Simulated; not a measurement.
# Energy cuts through the bands of the MXene Sc₂CBr₂

The MXene sheet Sc₂CBr₂, relaxed in the plane (a = 3.473 Å in the plane for the 1 × 1 cell; the run's own cell, to which the k-points belong, is 2 × 2). On the left, the states along lines of the zone; on the right, cuts at fixed wave vector, each scaled to its own maximum. Calculated with the PBEsol functional (a plane-wave cutoff of 420 eV and 6 × 6 × 1 k-points). Zero is the highest filled state on the path.

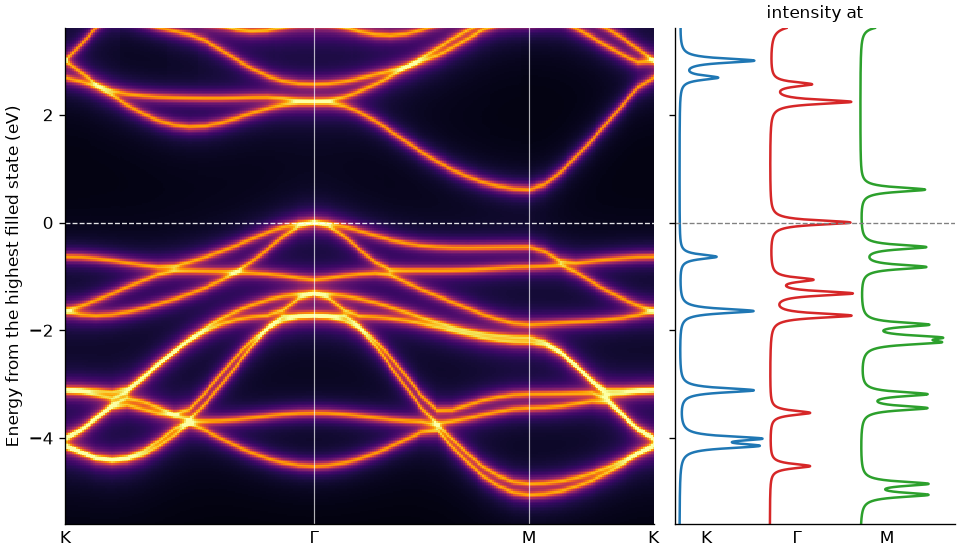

The highest filled state on the path lies at Γ, the lowest empty one at M: an indirect gap of 0.61 eV, with 1.07 eV for the smallest vertical step, at M. The curve at K has its uppermost filled peaks at −0.64 and −1.64 eV.

For this picture levels are drawn 100 meV wide (full width at half height), and joined by number between the computed points, so a crossing can look like a narrow gap; bright means much weight. No photoemission matrix elements are included. Photoemission itself sees only the part below zero. Gaps from this functional are too small as a rule. Spin–orbit coupling is left out.

Measured cost: 74 s on 4 threads of Arm Neoverse V1, shared host (SCF, states at listed k-points and DOS, PBEsol, Sc2CBr2, 20 atoms, k-mesh 6×6×1, cutoff 420 eV).
